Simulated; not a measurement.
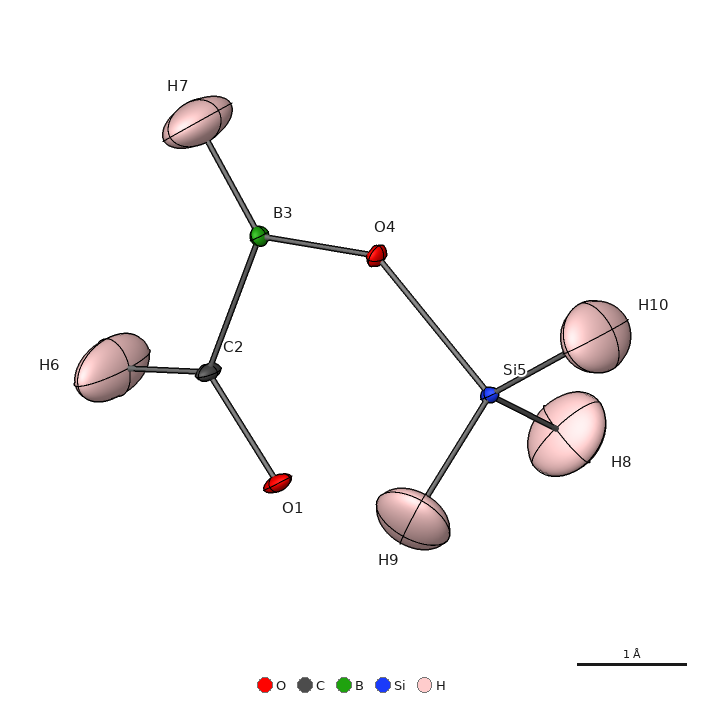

Displacement ellipsoids at the 50 % level, enlarged 1.5 times, from the internal vibrations of the free molecule (harmonic, no overall translation or rotation; no half-axis is drawn under 0.075 Å). Vibrations computed with RKS PBE0-D4/def2-TZVP. Temperature: 0 K (zero-point motion alone).

List U_eq and the three principal root-mean-square amplitudes for each kind of atom.

```tsv
atom	U_eq (Å²)	rms amplitudes (Å)
O1	0.0029	0.029, 0.053, 0.070
C2	0.0024	0.028, 0.044, 0.067
B3	0.0017	0.034, 0.042, 0.048
O4	0.0020	0.028, 0.046, 0.055
Si5	0.00095	0.020, 0.020, 0.045
H6	0.0254	0.085, 0.121, 0.233
H7	0.0196	0.087, 0.127, 0.187
H8, H9	0.0226	0.088, 0.161, 0.185
H10	0.0224	0.095, 0.145, 0.192
```

Cost: the PBE0-D4/def2-TZVP vibrational analysis behind this (10 atoms in its input) took 1.9 min (wall time) on 4 threads (processor not recorded). The program was a development build.
